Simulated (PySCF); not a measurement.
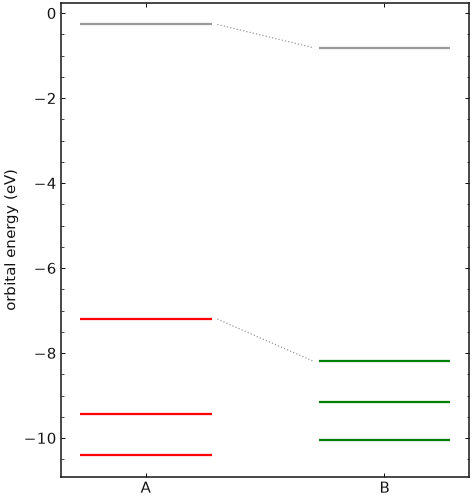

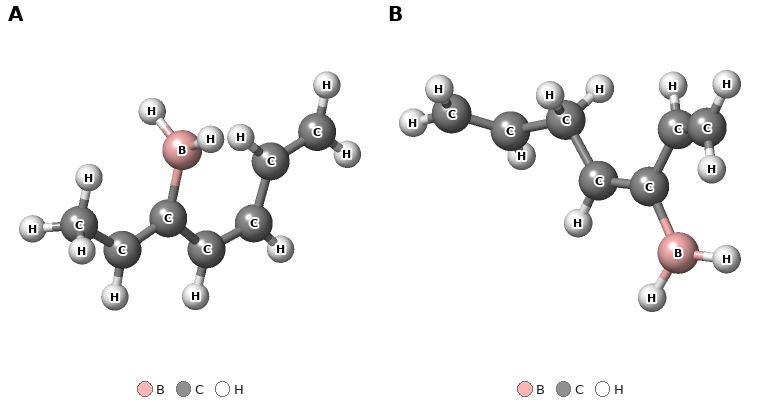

Related molecules: A is C₇H₁₁B, SMILES BC(/C=C\C=C)=C\C; B is C₇H₁₁B, SMILES B/C(C=C)=C/CC=C. Frontier orbital energies, CAM-B3LYP/def2-SVPD with PySCF, at a GFN2-xTB geometry (no frequency check); drawn are at most three filled levels and, in grey, the LUMO with any level within 0.03 eV of it; dotted lines join the HOMOs and the LUMOs.

> What does the change do to the frontier levels?

From A to B the HOMO falls by 0.99 eV and the LUMO falls by 0.54 eV, so the separation goes from 6.93 to 7.38 eV.

Limits of at least one run: one conformer of a flexible molecule; the tight-binding geometry is rougher than a DFT one and adds to the error.

Run times: of two timed runs behind this (TDDFT CAM-B3LYP/def2-SVPD; inputs of 19 atoms), the shorter took 65 s of wall time and the longer 66 s, on one thread of Arm Neoverse V2. The hosts were shared with other jobs.
